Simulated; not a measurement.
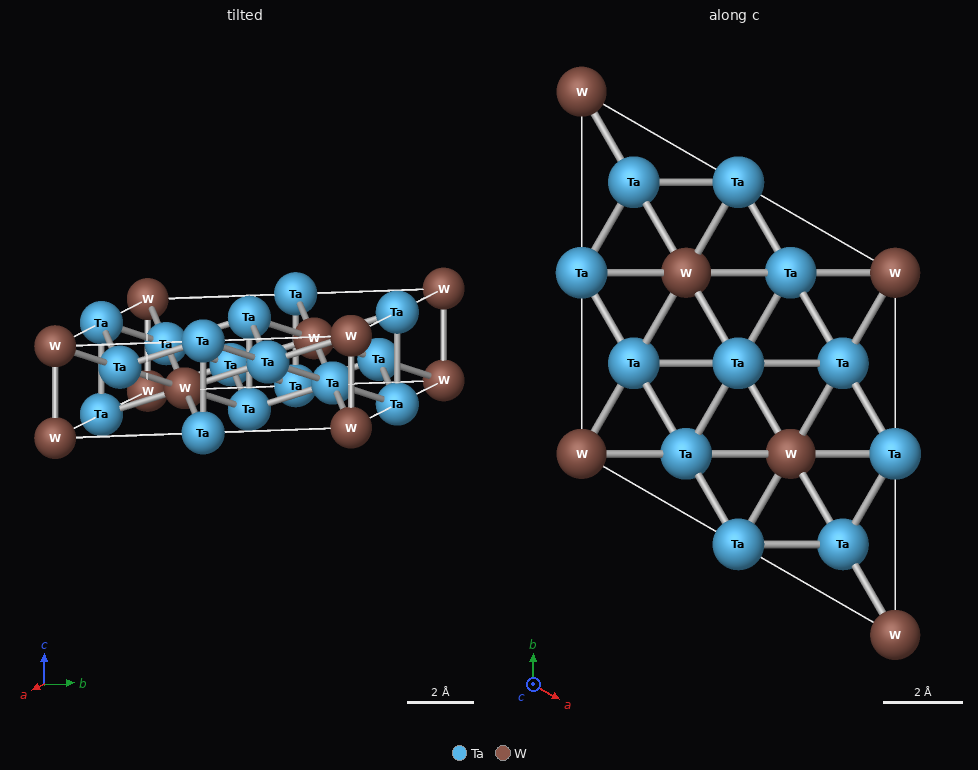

Drawn in the ball-and-stick manner and seen slightly off an axis and along the c axis. The conventional unit cell is drawn as a box. Cell: a = 9.26 Å, b = 9.26 Å, c = 2.85 Å, α = 90.00°, β = 90.00°, γ = 120.00°.

Its origin is a structure type filled with these elements by a generator (whether the compound takes this form wasn't checked). Earlier steps of the study may have refined or changed the cell and positions. It was the input of a calculation with the program.

What structure is drawn here?

The material is Ta₃W. The structure has R-3m (No. 166) symmetry and a rhombohedral (trigonal R) lattice. Counting shared atoms by their share gives 9 Ta, 3 W, or 12 atoms. Each Ta has six Ta and two W in a cubic arrangement (about 2.8 Å to Ta, 2.8 Å to W). The neighbours of W are six Ta and two W in a cubic arrangement (about 2.8 Å to Ta, 2.8 Å to W). Not all metal-metal contacts are counted. The bonds build a three-dimensional framework.

The numbers come from DFT PBE, scalar-relativistic, plane waves, PAW, using E_cut = 420 eV, k-points about 0.13 Å⁻¹ apart, Gaussian smearing of 0.1 eV, no spin polarisation.

What is the electronic character?

A metal: bands cross the Fermi level.

What does a Bader analysis give?

Ta +0.21 e; W -0.64 e.

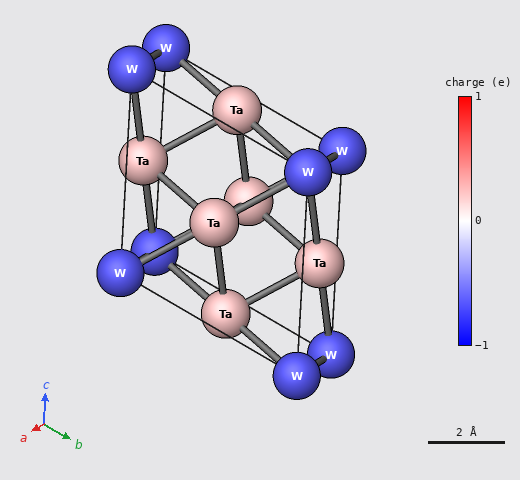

The atoms coloured by those charges. The run's cell of 4 atoms is drawn in a reduced setting, so axes and origin can differ from the first picture.

Can this geometry be taken as optimised?

Yes. All forces vanish to within 0.01 eV/Å. The pressure is 0.0 GPa, close to zero.

Run time: the PBE single point behind this (4 atoms in its input) needed 81 s of wall time on one thread of AMD EPYC 9R45 (Zen 5), with a peak memory of 1.8 GiB. Command: `dft run input.yaml --threads 1 --pin off --max-ram 2560MiB --backend cpu --events-out ev --progress --plain --runs-dir out`. The host was shared with other jobs. The program was a development build.
